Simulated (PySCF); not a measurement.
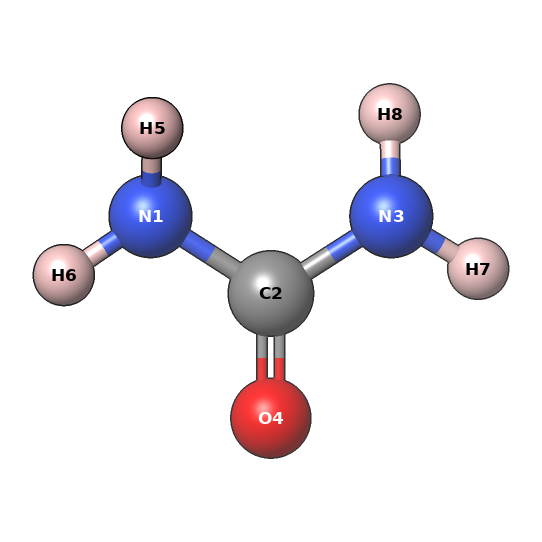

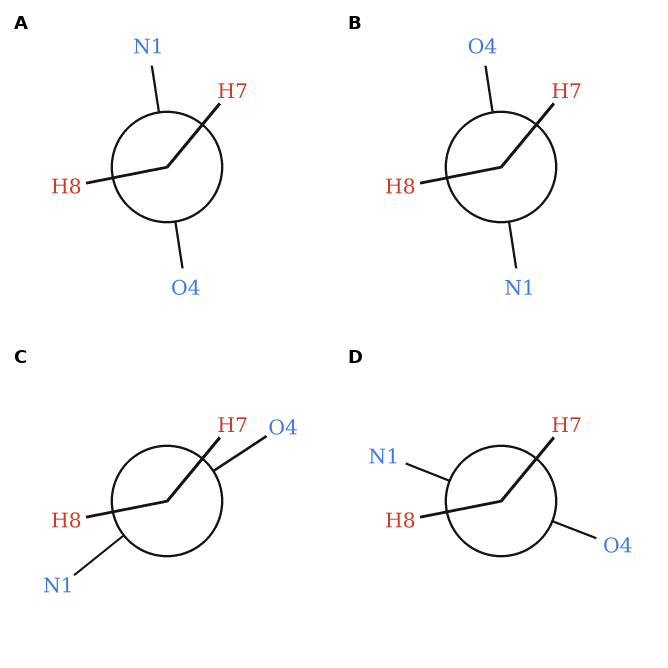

Distant atoms are faded towards the background colour. Bonds that would overlap in a projection are set slightly apart. The computed structure is the end point of a PBE0-D3(BJ)/def2-SVP optimisation. No frequency run is at hand to confirm it as a minimum.

Which Newman projection shows the view along N3–C2, with N3 in front?

C. The torsion angle H7–N3–C2–O4 is 12°, synperiplanar (eclipsed).

Run time: the PBE0-D3(BJ)/def2-SVP geometry optimisation behind this (8 atoms in its input) needed 41 s (wall time) on one thread of Arm Neoverse N1, with a peak memory of 0.31 GiB. The host was shared with other jobs.
